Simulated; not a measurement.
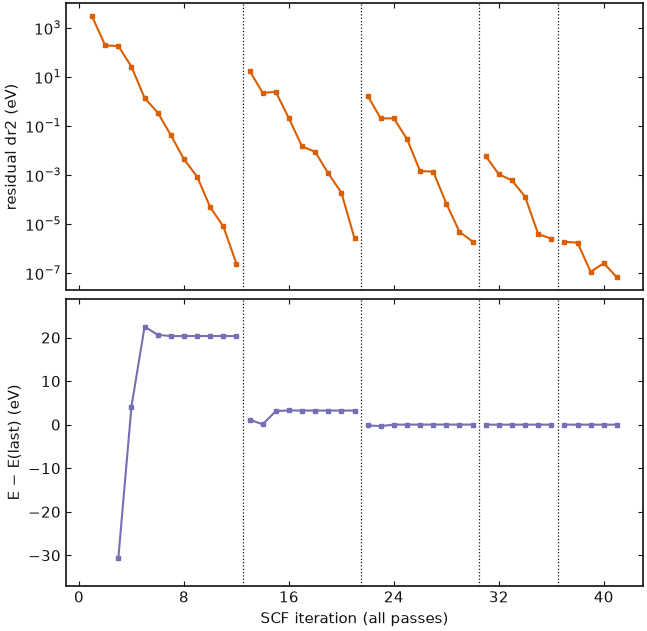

The plot shows the SCF iterations of a calculation: density residual dr2, Harris–Foulkes energy less its last value. Each stretch between dotted lines is the SCF of one geometry step of a relaxation. The starting density is a sum of atomic densities corrected by a trained network. The first two energies lie far off the scale and aren't drawn.

Yb12Pb4O3 (defect cell, 19 atoms in the cell), run with an electronic-structure code.

```
crystal:
  lattice:
    - [-2.50760357, 2.50760357, 2.50760357]
    - [2.50760357, -2.50760357, 2.50760357]
    - [2.50760357, 2.50760357, -2.50760357]
  atoms:
    - { symbol: Yb, position: [0.5, 0.25, 0.25] }
    - { symbol: Yb, position: [0.0, 0.75, 0.25] }
    - { symbol: Yb, position: [0.0, 0.25, 0.75] }
    - { symbol: Yb, position: [0.5, 0.75, 0.75] }
    - { symbol: Yb, position: [0.25, 0.5, 0.25] }
    - { symbol: Yb, position: [0.75, 0.0, 0.25] }
    - { symbol: Yb, position: [0.75, 0.5, 0.75] }
    - { symbol: Yb, position: [0.25, 0.0, 0.75] }
    - { symbol: Yb, position: [0.25, 0.25, 0.5] }
    - { symbol: Yb, position: [0.75, 0.75, 0.5] }
    - { symbol: Yb, position: [0.75, 0.25, 0.0] }
    - { symbol: Yb, position: [0.25, 0.75, 0.0] }
    - { symbol: Pb, position: [0.0, 0.0, 0.0] }
    - { symbol: Pb, position: [0.5, 0.5, 0.0] }
    - { symbol: Pb, position: [0.5, 0.0, 0.5] }
    - { symbol: Pb, position: [0.0, 0.5, 0.5] }
    - { symbol: O, position: [0.0, 0.0, 0.5] }
    - { symbol: O, position: [0.0, 0.5, 0.0] }
    - { symbol: O, position: [0.5, 0.0, 0.0] }
basis:
  ecutwfc: 420
  xc_grid: 2
kpoints:
  mp_grid: { grid: [3, 3, 3], shift: [0.0, 0.0, 0.0] }
hamiltonian:
  xc: pbesol
scf:
  occupations: { method: gaussian, width: 0.05 }
  max_iter: 80
output:
  forces: true
  eigenvalues: true
relax:
  adjacent_minimum: "off"
  f_tol: 0.03
  max_steps: 40
```

Run as:
```bash
dft run input.yaml --threads 8 --pin off --max-ram 14336MiB --backend cpu --events-out ev --progress --plain --runs-dir out
```

How did this run end?

Answer. Converged, in 41 iterations in all. There are 5 passes, of 12, 9, 9, 6 and 5 iterations. In pass 1, the residual falls almost steadily, with no more than small rises or pauses. The relaxation met its thresholds.

Is anything amiss with this input?

Answer. The input holds a fault (a lattice far too small). The SCF closed all the same, which doesn't make the results meaningful for the real system.

Cost: the run behind this (19 atoms in its input) took 26 s of wall time on 8 threads of Intel Xeon Platinum 8581C (Emerald Rapids), with a peak memory of 0.75 GiB. The host was shared with other jobs. The program was a development build.
